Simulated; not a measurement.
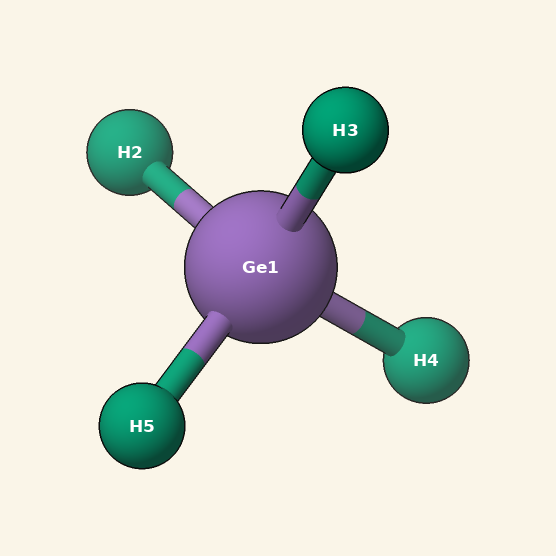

The geometry was computed by an optimisation with PBE0-D4/def2-TZVP. No frequency run is at hand to confirm it as a minimum.

List the bonds and their lengths.

| bond | length (Å) |
| --- | --- |
| Ge1–H2 | 1.534 |
| Ge1–H3 | 1.534 |
| Ge1–H4 | 1.534 |
| Ge1–H5 | 1.534 |

Cost: the PBE0-D4/def2-TZVP relaxation behind this (5 atoms in its input) took 1.6 s of wall time on 4 threads of Arm Neoverse N1. The host was shared with other jobs. The program was a development build.
